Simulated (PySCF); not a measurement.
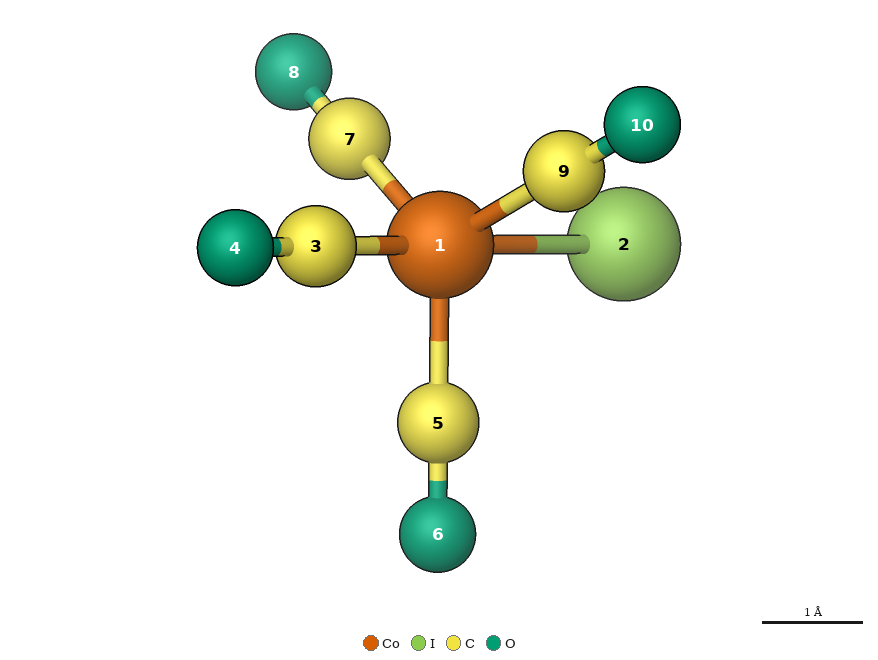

Orthographic view with a scale bar. Charge 0, singlet. The computed structure is the end point of a PBE0-D3(BJ)/def2-SVP optimisation. No frequency run is at hand to confirm it as a minimum.

Give an XYZ file in the frame of the picture: x to the right, y up, z towards the viewer, origin at the mean of the atomic positions.

```xyz
10
C4CoIO4
Co   0.06   0.00  -0.07
I    1.92   0.00  -1.88
C   -1.20  -0.02   1.16
O   -2.01  -0.03   1.96
C    0.04  -1.80  -0.30
O    0.04  -2.93  -0.44
C   -0.85   1.07  -1.20
O   -1.42   1.75  -1.92
C    1.31   0.74   1.01
O    2.10   1.21   1.68
```

Cost: the PBE0-D3(BJ)/def2-SVP geometry optimisation behind this (10 atoms in its input) took 3.4 min on one thread of Arm Neoverse V1, with a peak memory of 0.78 GiB. The host was shared with other jobs, which can slow a run.
